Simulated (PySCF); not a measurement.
```yaml
atoms:
  - { symbol: C, position_ang: [-1.9425, -0.8624, 0.2386] }
  - { symbol: C, position_ang: [-1.2917, 0.2685, -0.0300] }
  - { symbol: C, position_ang: [-2.0169, 1.4681, -0.2959] }
  - { symbol: N, position_ang: [-2.6153, 2.4206, -0.5070] }
  - { symbol: O, position_ang: [0.0699, 0.4899, -0.0891] }
  - { symbol: C, position_ang: [1.0007, -0.4826, 0.0184] }
  - { symbol: C, position_ang: [2.3694, 0.1330, -0.0604] }
  - { symbol: O, position_ang: [0.7658, -1.6485, 0.1612] }
  - { symbol: H, position_ang: [-3.0183, -0.8600, 0.2492] }
  - { symbol: H, position_ang: [-1.4341, -1.7866, 0.4422] }
  - { symbol: H, position_ang: [2.5986, 0.6008, 0.8956] }
  - { symbol: H, position_ang: [3.1041, -0.6396, -0.2650] }
  - { symbol: H, position_ang: [2.3928, 0.9007, -0.8287] }
```

Geometry: GFN2-xTB.

Computed with PySCF, KT3/pcSseg-1, SCF density, gas phase, non-relativistic.

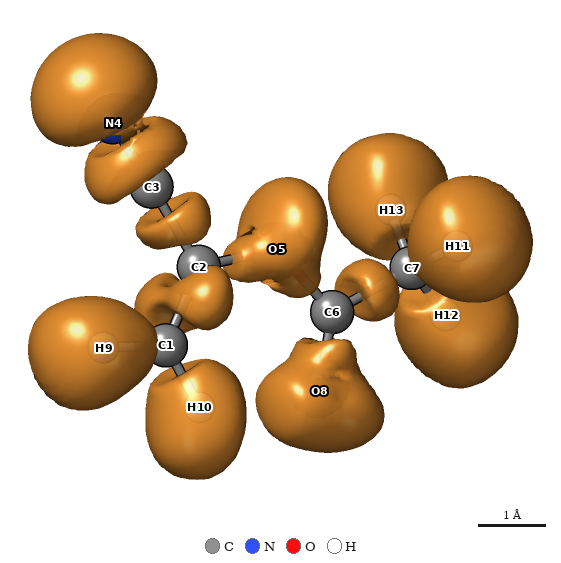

C5H5NO2 (SMILES C=C(C#N)OC(C)=O). Isosurface of the electron localisation function at 0.75 (orange), seen at a tilt. Core shells and regions of very low density are left out.

Identify the bonds, lone pairs and shells in this picture.

Answer. At this value the surface marks out three regions between bonded C–C atoms (shared pairs), five regions around hydrogen nuclei, one region on N in which the atom's valence shell and bonds are merged and two regions on O in which the atom's valence shell and bonds are merged.

Values along some short contacts:
C–N (1.14 Å): the ELF peaks at about 0.85 between the atoms: a multiple bond. C–O (1.20 Å): the ELF peaks at about 0.85 between the atoms: a short, multiple covalent bond.

The KT3/pcSseg-1 NMR shielding run behind this (13 atoms in its input) took 27 s (wall time) on one thread of Arm Neoverse V2, with a peak memory of 0.62 GiB. The host was shared with other jobs.
